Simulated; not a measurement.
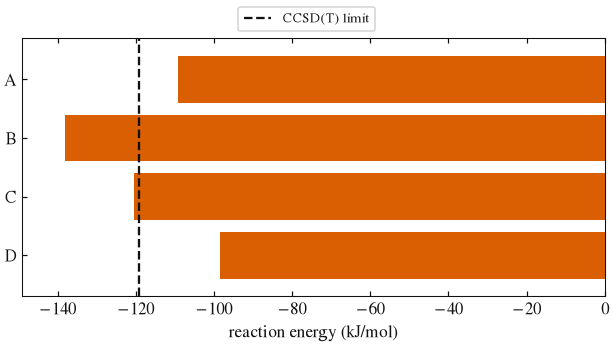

Electronic reaction energy of CdSiH₃OCl ([SiH3][O][Cd][Cl]) + HBr (Br) → CdBrCl ([Cl][Cd][Br]) + SiH₄O (O[SiH3]) (SMILES in brackets) at several levels (functionals in def2-TZVPP unless a basis is named), isolated molecules at PBE0-D4 triple-zeta geometries, minima by their frequencies, no zero-point or thermal terms. The line is frozen-core CCSD(T) at the basis limit (MP2 extrapolated from triple and quadruple zeta, plus CCSD(T) less MP2 in a smaller set). RPA holds a correlation term that converges slowly with the basis, so part of the distance to the limit is basis error. The distance of CCSD(T)/def2-TZVPP to the limit includes basis error. Core potentials past Kr. The limit lies 10.1 kJ/mol from CCSD(T)/def2-TZVPP, so the line itself is uncertain by a part of that.

Question: The letters stand for CCSD(T)/def2-TZVPP, HF/def2-limit, RPA and ωB97M-V. Which is which?

Answer: A: CCSD(T)/def2-TZVPP (−109.2 kJ/mol); B: HF/def2-limit (−138.1 kJ/mol); C: ωB97M-V (−120.4 kJ/mol); D: RPA (−98.4 kJ/mol).

Caveats: no scalar relativity up to krypton; outer-core shells are correlated without core-valence functions, which makes the correlated values less sure; one conformer of each flexible molecule.
